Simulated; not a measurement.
## B2H6O2: one change and its effect

System: B2H6O2.
Method of run 1: RKS wB97M-V/def2-SVP.

The geometry comes from this level: PBE0-D4/def2-TZVP. Text and figures count atoms from 1; the logs count them from 0 in places.

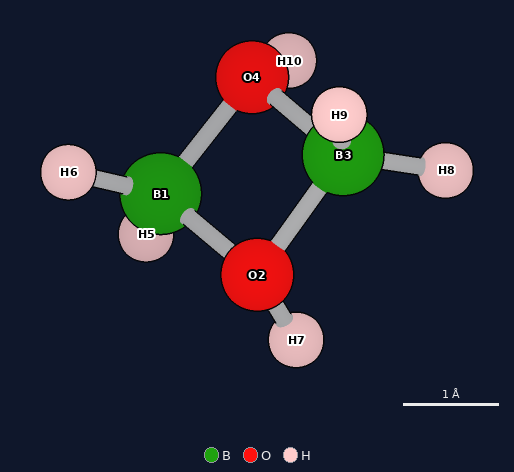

**Figure 1.** The input geometry (ball-and-stick view, seen at a tilt; atoms are numbered from 1 in the order of the input). Bond lengths as drawn: B–H 1.20 Å, B–O 1.56 Å and H–O 0.96 Å.

## Input file, run 1
```yaml
crystal:
  periodic: [false, false, false]
  atoms:
    - {symbol: B, position_ang: [-0.454259, 0.871137, -0.485050]}
    - {symbol: O, position_ang: [-1.010072, -0.446178, 0.134133]}
    - {symbol: B, position_ang: [0.389650, -0.696174, 0.771245]}
    - {symbol: O, position_ang: [0.974608, 0.554687, 0.049583]}
    - {symbol: H, position_ang: [-0.497791, 0.855820, -1.688216]}
    - {symbol: H, position_ang: [-0.907887, 1.818899, 0.085919]}
    - {symbol: H, position_ang: [-1.225792, -1.099256, -0.535725]}
    - {symbol: H, position_ang: [0.888084, -1.718036, 0.374889]}
    - {symbol: H, position_ang: [0.345254, -0.508439, 1.951425]}
    - {symbol: H, position_ang: [1.581305, 0.316341, -0.655305]}
basis:
  gaussian: {orbitals: def2-SVP}
hamiltonian: {xc: {name: wB97M-V}}
output: {orbitals: {seedname: orbitals}}
```

Hardware: 2 CPU threads, shared host.

## Output (run 1)
```
Functional definition: wB97M-V
  parameter omega = 0.3/bohr
  parameter cx = 0.15
  parameter cx01 = 1.007
  parameter cx10 = 0.259
  parameter css00 = 0.443
  parameter css04 = -1.437
  parameter css10 = -4.535
  parameter css20 = -3.390
  parameter css43 = 4.278
  parameter cos00 = 1.000
  parameter cos10 = 1.358
  parameter cos20 = 2.924
  parameter cos21 = -8.812
  parameter cos60 = -1.390
  parameter cos61 = 9.142
  parameter b = 6.0
  parameter c = 0.01
  gx(w, u) = 1 - cx + cx01*u + cx10*w
  gss(w, u) = css00 + css04*u^4 + css10*w + css20*w^2 + css43*w^4*u^3
  gos(w, u) = cos00 + cos10*w + (cos20 + cos21*u)*w^2 + (cos60 + cos61*u)*w^6
  exchange = spin_sum(e_x_unif_sr(omega)*gx(b97_w, b97_u_x)) + cx*exact_x_sr(omega) + exact_x_lr(omega)
  correlation = spin_sum(e_c_pw_mod_same_spin*gss(b97_w, b97_u_same))
      + integral(e_c_pw_mod_opposite_spin*gos(b97_w_opposite, b97_u_opposite)) + vv10(b, c)
942 factors; their error is unknown
256 factors; integrals over basis functions are off by at most 9.0e-6 eV
mean field evaluation 1: about -5536.5736 eV, gradient 4.0e1 eV
mean field evaluation 2: about -5537.2081 eV, gradient 4.0e1 eV
mean field evaluation 4: about -5539.7384 eV, gradient 7.1e-1 eV
mean field evaluation 8: about -5539.7294 eV, gradient 9.7e-2 eV
mean field evaluation 16: about -5539.7295 eV, gradient 2.0e-6 eV
mean field -5539.72946005 eV, -203.5813026935 hartree, gradient 2.0e-6 eV, S^2 0.000000; 0 other end points of the search recorded, 0 dependent functions left out
reference -5539.72949967 eV, -203.5813041494 hartree; 16, 16 occupied and 70, 70 virtual orbitals, 942 factors
Total energy: -5539.72949967 eV, -203.5813041494 hartree
```

The input of run 2 differs as follows (lines with − go, lines with + come):
```diff
-  gaussian: {orbitals: def2-SVP}
+  gaussian: {orbitals: "def2-QZVPP.json"}
```

Predict how the results change.

The total energy of run 2 is 161.4 kcal/mol lower, which measures the change of settings and not a stability. The HOMO goes from −10.52 to −10.67 eV. The LUMO goes from 2.67 to 1.15 eV. The basis functions go from 86 to 408.

## Output (run 2)
```
Functional definition: wB97M-V
  parameter omega = 0.3/bohr
  parameter cx = 0.15
  parameter cx01 = 1.007
  parameter cx10 = 0.259
  parameter css00 = 0.443
  parameter css04 = -1.437
  parameter css10 = -4.535
  parameter css20 = -3.390
  parameter css43 = 4.278
  parameter cos00 = 1.000
  parameter cos10 = 1.358
  parameter cos20 = 2.924
  parameter cos21 = -8.812
  parameter cos60 = -1.390
  parameter cos61 = 9.142
  parameter b = 6.0
  parameter c = 0.01
  gx(w, u) = 1 - cx + cx01*u + cx10*w
  gss(w, u) = css00 + css04*u^4 + css10*w + css20*w^2 + css43*w^4*u^3
  gos(w, u) = cos00 + cos10*w + (cos20 + cos21*u)*w^2 + (cos60 + cos61*u)*w^6
  exchange = spin_sum(e_x_unif_sr(omega)*gx(b97_w, b97_u_x)) + cx*exact_x_sr(omega) + exact_x_lr(omega)
  correlation = spin_sum(e_c_pw_mod_same_spin*gss(b97_w, b97_u_same))
      + integral(e_c_pw_mod_opposite_spin*gos(b97_w_opposite, b97_u_opposite)) + vv10(b, c)
1138 factors; their error is unknown
358 factors; integrals over basis functions are off by at most 8.9e-6 eV
mean field evaluation 1: about -5541.9857 eV, gradient 5.3e1 eV
mean field evaluation 2: about -5542.2407 eV, gradient 5.5e1 eV
mean field evaluation 4: about -5546.7354 eV, gradient 1.1e0 eV
mean field evaluation 8: about -5546.7277 eV, gradient 4.4e-1 eV
mean field evaluation 16: about -5546.7279 eV, gradient 7.3e-5 eV
mean field -5546.72793759 eV, -203.8384919992 hartree, gradient 1.8e-5 eV, S^2 0.000000; 0 other end points of the search recorded, 0 dependent functions left out
reference -5546.72800050 eV, -203.8384943112 hartree; 16, 16 occupied and 392, 392 virtual orbitals, 1138 factors
Total energy: -5546.72800050 eV, -203.8384943112 hartree
```

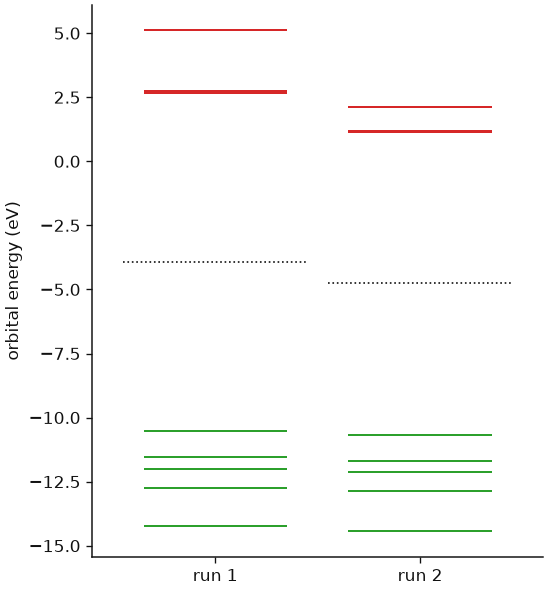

**Figure 2.** The five highest filled and three lowest empty orbital energies of the two runs; the dotted lines part filled from empty levels. The HOMO–LUMO gap is 13.19 eV in run 1 and 11.81 eV in run 2.

## The two runs side by side

```csv
quantity,run 1,run 2
outcome,converged,converged
total energy (hartree),−203.581304,−203.838494
HOMO (eV),−10.52,−10.67
LUMO (eV),2.67,1.15
basis functions,86,408
wall time (shared host),3.8 s,16 s
```
